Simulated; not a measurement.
# GeH₃− (triplet): trial inputs and their diagnosis at a displaced geometry (v1)

2 inputs are run for GeH₃− (triplet) as typed; the log has to tell whether the result can be used and what must change.

Computed with an electronic-structure code, Gaussian basis. Level: the settings change from run to run.

28 further runs of the same task are left out: 6 for a known fault of the program, 11 that didn't finish, 11 set aside as unsound or not needed. Runs told in other sessions of the task aren't counted.

## 1. What is computed

The geometry is a PBE0/def2-TZVPD stationary point (not a proven minimum) with its atoms shifted at random (size 0.040 Å). No spin-orbit coupling is included. The filled d shell of Ge may be among the frozen orbitals whatever the setting's name suggests.

4 atoms, charge -1, spin multiplicity 3.

Atoms are counted from 1 here; the program's logs count them from 0.

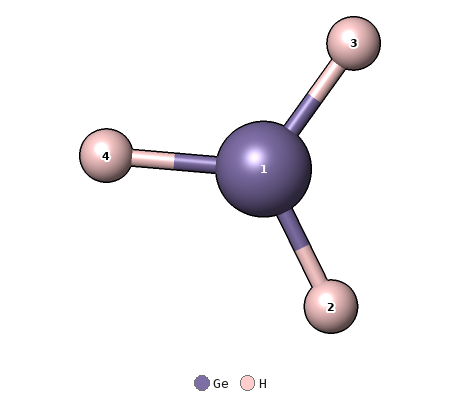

The structure; germanium purple, hydrogen pink; atoms are numbered from 1 in the order of the file.

## 2. Attempt 1

in.yaml reads:

```yaml
crystal:
  periodic: [false, false, false]
  atoms:
    - {symbol: Ge, position_ang: [0.000125, -0.000098, 0.001184]}
    - {symbol: H, position_ang: [1.685196, 0.030247, -0.016469]}
    - {symbol: H, position_ang: [-0.835924, 1.479848, -0.040682]}
    - {symbol: H, position_ang: [-0.858249, -1.503012, -0.028180]}
basis:
  gaussian: {orbitals: 6-31G}
total_charge: -1
magnetization: {spin_polarized: false, initial_magnetization: 2}
correlation: {method: fic_mrcisd_q, electrons: valence, active_space: {window: {electrons: 4, orbitals: 4}, states: [{multiplicity: 3, weights: [-1, 1]}]}}
scf: {lower_state_search: full}
```

The run is started by

```
$ dft run in.yaml --threads 1 --pin off --events-out ev --progress --plain --max-ram 2393MiB
```

Log:

```text
Error: set 0 asks for 2 states and needs as many positive weights; it has [-1.0, 1.0]
```

It took 0.03 s on 1 thread of Arm Neoverse V2, shared host.

Diagnosis: The run was refused. The list of states asked for (weights, spin or count) can't be met. To mend it, mend what the message names.

## 3. Attempt 2

in.yaml reads:

```yaml
crystal:
  periodic: [false, false, false]
  atoms:
    - {symbol: Ge, position_ang: [0.000125, -0.000098, 0.001184]}
    - {symbol: H, position_ang: [1.685196, 0.030247, -0.016469]}
    - {symbol: H, position_ang: [-0.835924, 1.479848, -0.040682]}
    - {symbol: H, position_ang: [-0.858249, -1.503012, -0.028180]}
basis:
  gaussian: {orbitals: aug-cc-pVDZ}
total_charge: -1
magnetization: {spin_polarized: false, initial_magnetization: 2}
hamiltonian: {xc: pbe0}
correlation: {method: fic_mrcisd_q, electrons: valence, active_space: {window: {electrons: 4, orbitals: 4}}}
accuracy: high
```

The command is unchanged.

Log:

```text
Error: invalid value for `correlation.active_space`: it starts from restricted Hartree–Fock orbitals; set hamiltonian.xc: hf without magnetization.spin_polarized
```

It took 0.03 s on 1 thread of Arm Neoverse V2, shared host.

Diagnosis: The run was refused. An active space is asked on a functional's orbitals. Fix: start from Hartree-Fock.

## 4. How the runs ended

```
attempt                      level    ended                                                               cause    time
      1        MRCISD+Q(4,4)/6-31G  refused  the list of states asked for (weights, spin or count) can't be met  0.03 s
      2  MRCISD+Q(4,4)/aug-cc-pVDZ  refused                 an active space is asked on a functional's orbitals  0.03 s
```

2 refused.
